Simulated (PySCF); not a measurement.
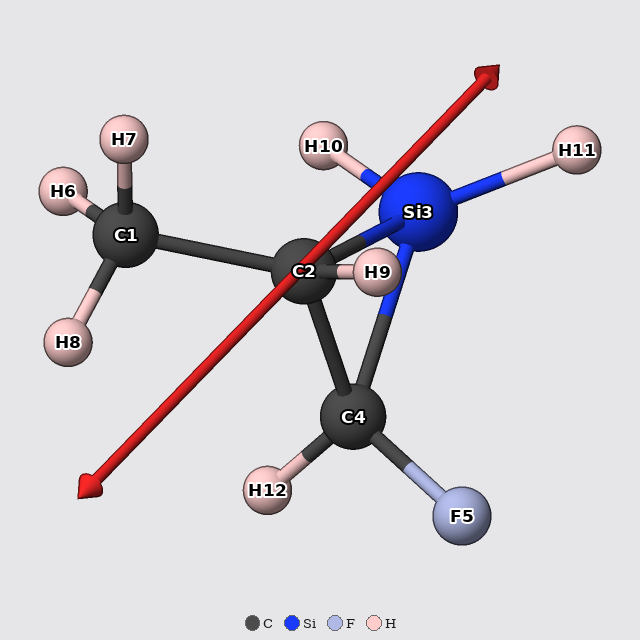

The double arrow shows the direction of the transition dipole to excited singlet state 1 (its length means nothing). Geometry: a frame of a GFN2-xTB molecular-dynamics simulation, not a minimum. Method: TDDFT PBE0/def2-SVPD, vertical, gas phase, core orbitals frozen in the response (PySCF 2.14.0).

Give its energy, strength and character.

Answer. 5.58 eV (222 nm), oscillator strength 0.11, mainly HOMO → LUMO (weight 0.84); transition dipole 2.31 D.

The TDDFT PBE0/def2-SVPD run behind this (12 atoms in its input) took 8.2 s (wall time) on one thread of AMD EPYC 9R14, with a peak memory of 0.71 GiB. The host was shared, so the time is rough.
